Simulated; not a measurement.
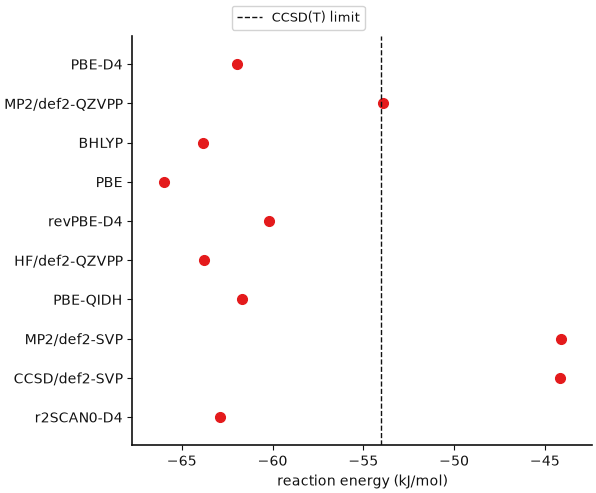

Electronic reaction energy of C₃H₈Cl₂GaN (CC(C)[NH][Ga]([Cl])[Cl]) + H₂Se ([SeH2]) → GaHSeCl₂ ([Cl][Ga]([Cl])[SeH]) + C₃H₉N (CC(C)N) (SMILES in brackets) at several levels (functionals in def2-TZVPP unless a basis is named), isolated molecules at PBE0-D4 triple-zeta geometries, minima by their frequencies, no zero-point or thermal terms. The line is frozen-core CCSD(T) at the basis limit (MP2 extrapolated from triple and quadruple zeta, plus CCSD(T) less MP2 in a smaller set). PBE-QIDH holds a correlation term that converges slowly with the basis, so part of the distance to the limit is basis error. No dispersion term is added to BHLYP, PBE and PBE-QIDH. The distance of MP2/def2-QZVPP, MP2/def2-SVP and CCSD/def2-SVP to the limit includes basis error.

Question: What range do the values span, the line included?

Answer: From −66.0 kJ/mol (PBE) to −44.1 kJ/mol (MP2/def2-SVP).

Question: Give the values.

Answer:
```csv
level,kJ/mol,less CCSD(T) limit
PBE-D4,−62.0,−7.9
MP2/def2-QZVPP,−53.9,0.1
BHLYP,−63.8,−9.8
PBE,−66.0,−12.0
revPBE-D4,−60.2,−6.2
HF/def2-QZVPP,−63.8,−9.8
PBE-QIDH,−61.7,−7.7
MP2/def2-SVP,−44.1,9.9
CCSD/def2-SVP,−44.2,9.8
r2SCAN0-D4,−62.9,−8.9
CCSD(T) limit,−54.0,0.0
```

Caveats: no scalar relativity up to krypton; outer-core shells are correlated without core-valence functions, which makes the correlated values less sure; one conformer of each flexible molecule.
